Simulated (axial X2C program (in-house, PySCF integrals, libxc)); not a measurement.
**Relativistic diatomic calculation for RaMg**

RaMg. The reference is closed-shell RaMg; the roots are vertical excitation energies. The distance is the PBE0 minimum at charge 0. Computed at this level: EOM-EE-CCSD, two-component X2C with atomic mean-field Coulomb and Gaunt terms, Ra dyall-acv3z, Mg dyall-acv3z (cores contracted) (axial X2C program (in-house, PySCF integrals, libxc)).

**Key numbers**

```tsv
quantity	value
outcome	converged
HF energy of the reference RaMg	−25192.45370 hartree
MP2 energy of the reference RaMg	−25192.66816 hartree
CCSD energy of the reference RaMg (with the MP2 share of the virtual spinors left out of the coupled-cluster step)	−25192.69061 hartree
CCSD(T) energy of the reference RaMg	−25192.69596 hartree
T1 diagnostic (spinor form; for a closed shell √2 times the usual value)	0.020
hardware	1 thread of Arm Neoverse V1, 24 GiB of memory available, shared host
wall time	37 s
peak memory	0.87 GiB
```

**Input**
```
{"zs": [88, 12], "q": 0, "bas": ["dyall-acv3z", "dyall-acv3z"], "r0": 3.4, "eom": "ee", "thr": -2.0, "nmax": 88}
```

The line is the task of a batch: nuclear charges, charge, bases, a first guess of the distance and further settings. This report covers the levels named above. The log is that of the reference distance 4.385 Å.

Launched within a batch (the task file carries these settings):
```bash
python <driver script> task.json out
```

**Output**
```
two-component X2C + atomic mean field  HF
basis functions 295  fitting functions 1357  grid points 5090
iter        total energy     max residual
   1     -25192.421159740     1.28e+00
   2     -25192.453076043     1.05e-02
   3     -25192.453620536     1.72e-02
   4     -25192.453684724     2.80e-03
   5     -25192.453696190     2.10e-03
   6     -25192.453698711     8.62e-04
   7     -25192.453699232     9.44e-05
   8     -25192.453699292     1.15e-04
   9     -25192.453699305     1.85e-05
  10     -25192.453699306     7.37e-06
  11     -25192.453699307     3.60e-06
  12     -25192.453699307     3.33e-07
converged
one-electron -34514.58899035  Coulomb 9677.88077877  exact exchange -457.14068988  xc functional 0.00000000  nuclear repulsion 127.43697485  atomic mean-field constant -26.04177271
correlated 12  virtual 410  natural virtual 88  E(MP2) -0.214456438  MP2 remainder -0.049318426
iter   CCSD correlation   residual
   1     -0.179314577   1.61e-01
   2     -0.187247133   6.73e-02
   3     -0.187473309   1.78e-02
   4     -0.187559045   6.37e-03
   5     -0.187594625   2.03e-03
   6     -0.187589930   9.78e-04
   7     -0.187589802   4.32e-04
   8     -0.187590595   1.71e-04
   9     -0.187590035   7.47e-05
  10     -0.187590329   3.55e-05
  11     -0.187590211   1.62e-05
  12     -0.187590278   7.69e-06
  13     -0.187590328   3.70e-06
  14     -0.187590339   1.67e-06
(T) -0.005355691941720154  T1 0.0198  D1 0.0464  max T2 0.049
EOM-EE-CCSD roots
2*Omega      energy/Eh   energy/eV  one-particle weight
    0       0.04776394      1.2997      0.954
    0       0.05012633      1.3640      0.950
    0       0.05763240      1.5683      0.941
    0       0.06711784      1.8264      0.968
    0       0.06715157      1.8273      0.966
    2       0.05098147      1.3873      0.947
    2       0.05743597      1.5629      0.941
    2       0.06457106      1.7571      0.897
    2       0.06841386      1.8616      0.965
    4       0.05623412      1.5302      0.943
    4       0.07255940      1.9744      0.975
    4       0.07858440      2.1384      0.978
    6       0.07690313      2.0926      0.978
```

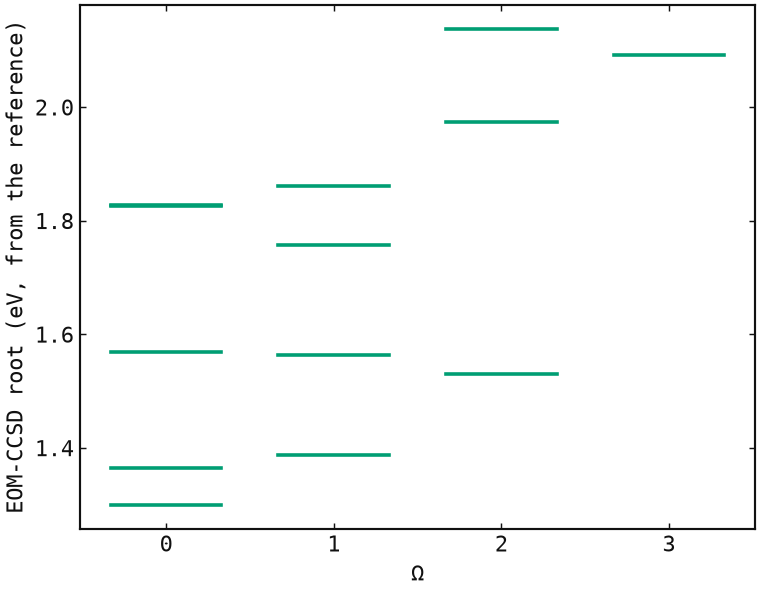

EOM-CCSD roots by Ω at 4.38 Å. The lowest has Ω = 0 and lies at 1.300 eV, with one-particle weight 0.95.
